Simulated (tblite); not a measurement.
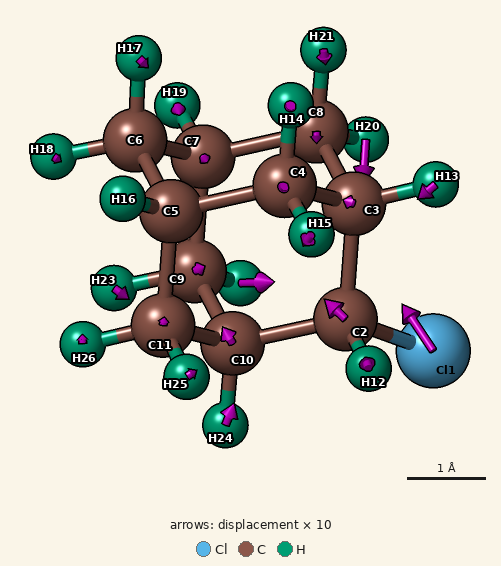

A relaxation of C$_{10}$H$_{15}$Cl. The starting structure is drawn; purple arrows show the displacements, 10 times their true length. The two geometries are superimposed by the best rigid fit.

The picture is a ball-and-stick view, seen from a free direction.

Theory: GFN2-xTB geometry optimisation, gas phase in tblite. 

Question: Describe the change and its energy.

Answer: The largest move after the best rigid fit is that of the Cl atom, 0.078 Å. Largest moves by element: Cl 0.078 Å, H 0.062 Å, C 0.040 Å. Some distances before and after: C–C 1.546 → 1.528 Å, C–H 1.113 → 1.095 Å, C–H 1.088 → 1.094 Å. The energy falls by 7.48 kJ/mol in 22 geometry steps. Cost: 0.15 s on 2 threads of AMD EPYC 9B45, with other jobs on the host.
